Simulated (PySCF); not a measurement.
Si₃H₇O₂F: NMR shielding calculation

Si₃H₇O₂F, SMILES F[SiH2]O[SiH2]O[SiH3], computed with GIAO wB97X/3-21G NMR shielding, non-relativistic, IEF-PCM acetone (PySCF 2.14.0).

The geometry comes from this level: GFN2-xTB. It belongs to a series of runs on one base structure; here: solvent acetone; wB97X/3-21G. Figures and captions count atoms from 1; the log counts them from 0 in places.

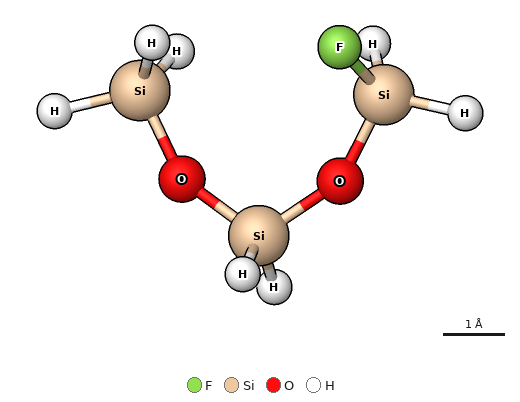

The structure (ball-and-stick view, seen at a tilt). Bond lengths as drawn: F–Si 1.61 Å, H–Si 1.45 to 1.46 Å and O–Si 1.61 to 1.63 Å.

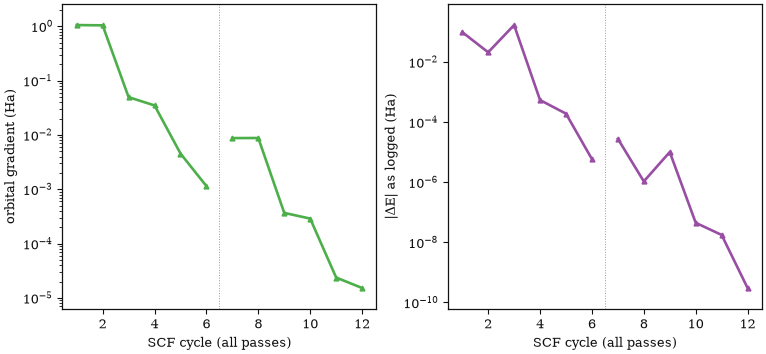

Convergence of the self-consistent field: orbital gradient and size of the energy change against the SCF cycle. The dotted line marks the change from a coarse to the final integration grid. The first 6 cycles use a coarse grid, the final grid takes over at cycle 7, and the field converges after 12 cycles in all.

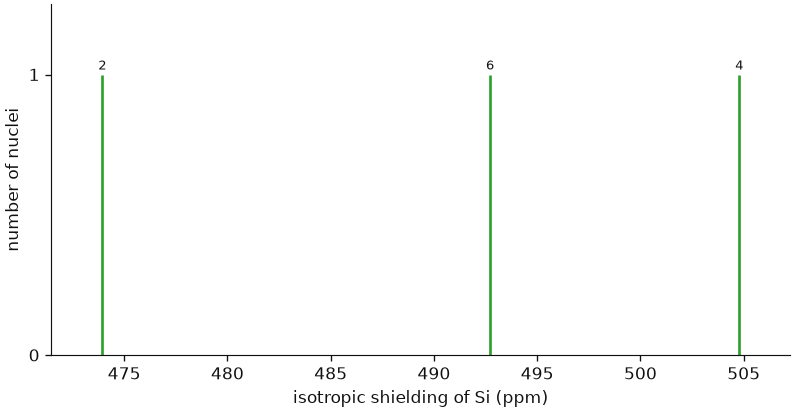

Isotropic shieldings of the silicon nuclei in this fixed geometry, labelled by atom number; shielding grows to the right, so chemical shift grows to the left. The least shielded is Si2 (473.9 ppm), the most shielded Si4 (504.8 ppm).

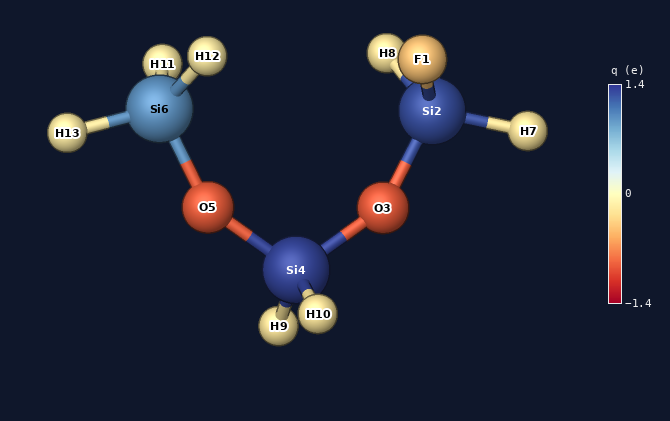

Mulliken charges, as the colour of each atom (ball-and-stick view, seen at a tilt; atoms are numbered from 1 in the order of the input). By element: F −0.42, Si +0.95 to +1.32, O −0.92 to −0.91 and H −0.21 to −0.16 e.

These pictures come from the run below.

The input:
```
{"job": {"kind": "nmr", "xc": "wB97X", "basis": "3-21G", "solvent": "acetone", "pop": true}, "charge": 0, "multiplicity": 1}
F     -1.777390    -0.503597     1.508003
Si    -2.069259    -0.664051    -0.063220
O     -1.302140     0.506080    -0.849682
Si     0.040034     1.372141    -1.150257
O      1.337263     0.635552    -0.540412
Si     2.029893    -0.528404     0.358104
H     -3.480617    -0.398067    -0.256156
H     -1.538621    -1.968238    -0.415891
H      0.181285     1.368967    -2.597472
H     -0.111218     2.647412    -0.468806
H      1.816630    -1.807337    -0.322980
H      1.433846    -0.528018     1.690973
H      3.435907    -0.131955     0.367573
```

The first line tells a small driver script what to run in PySCF; the rest is the geometry in Å.

Command:
```bash
OMP_NUM_THREADS=1 python <driver script> task.json out
```

What the program printed:
```
coarse grid: 12472 points
cycle   1  E = -1116.7819523220  dE =  9.815e-02  |g| = 1.051e+00  |ddm| = 3.105e+00
cycle   2  E = -1116.8028870828  dE = -2.093e-02  |g| = 1.039e+00  |ddm| = 1.602e+00
cycle   3  E = -1116.9713832670  dE = -1.685e-01  |g| = 4.954e-02  |ddm| = 7.572e-01
cycle   4  E = -1116.9719230876  dE = -5.398e-04  |g| = 3.490e-02  |ddm| = 9.007e-02
cycle   5  E = -1116.9721132518  dE = -1.902e-04  |g| = 4.550e-03  |ddm| = 2.770e-02
cycle   6  E = -1116.9721191239  dE = -5.872e-06  |g| = 1.144e-03  |ddm| = 8.264e-03
final grid: 107408 points
cycle   7  E = -1117.0699001402  dE = -2.772e-05  |g| = 8.745e-03  |ddm| = 1.793e-02
cycle   8  E = -1117.0699012038  dE = -1.064e-06  |g| = 8.782e-03  |ddm| = 1.010e-02
cycle   9  E = -1117.0699112760  dE = -1.007e-05  |g| = 3.677e-04  |ddm| = 5.335e-03
cycle  10  E = -1117.0699113207  dE = -4.470e-08  |g| = 2.888e-04  |ddm| = 7.338e-04
cycle  11  E = -1117.0699113383  dE = -1.761e-08  |g| = 2.379e-05  |ddm| = 3.133e-04
cycle  12  E = -1117.0699113386  dE = -3.024e-10  |g| = 1.525e-05  |ddm| = 6.011e-05
converged SCF energy = -1117.0699113386

GIAO shielding tensors (ppm)
atom      isotropic    diamagn.    paramagn.     s11        s22        s33       span
  0 F      391.152     473.909     -82.757    321.627    368.032    483.797    162.170
  1 Si     473.939     872.197    -398.258    456.502    472.967    492.347     35.845
  2 O      311.921     406.626     -94.705    244.824    309.852    381.087    136.263
  3 Si     504.781     872.439    -367.658    499.361    500.409    514.572     15.211
  4 O      361.758     403.770     -42.012    246.691    378.426    460.157    213.466
  5 Si     492.714     873.237    -380.523    458.547    465.860    553.734     95.188
  6 H       27.733      29.683      -1.950     23.144     25.055     35.000     11.856
  7 H       27.566      30.559      -2.993     23.830     25.000     33.867     10.037
  8 H       27.689      30.186      -2.497     22.928     25.211     34.928     12.000
  9 H       27.691      30.297      -2.606     23.074     25.208     34.791     11.717
 10 H       27.747      30.436      -2.688     23.789     26.281     33.171      9.382
 11 H       27.769      30.577      -2.808     23.617     27.053     32.638      9.021
 12 H       27.763      29.791      -2.029     23.242     26.043     34.003     10.762
```

Results in brief:

| quantity | value |
| --- | --- |
| outcome | converged |
| total energy | −1117.069911 hartree |
| HOMO | −10.46 eV |
| LUMO | 2.94 eV |
| dipole moment | 1.39 D |
| isotropic shielding, F | 391.2 ppm |
| isotropic shielding, Si | 473.9 to 504.8 ppm |
| isotropic shielding, O | 311.9 to 361.8 ppm |
| isotropic shielding, H | 27.6 to 27.8 ppm |
| hardware | 1 CPU thread, shared host |
| wall time | 9.5 s |
| peak memory | 0.5 GiB |

Notes:

Settings chosen away from the usual ones: solvent acetone; wB97X/3-21G.

Hardware used: one thread of Arm Neoverse V1. The machine was shared with other jobs.
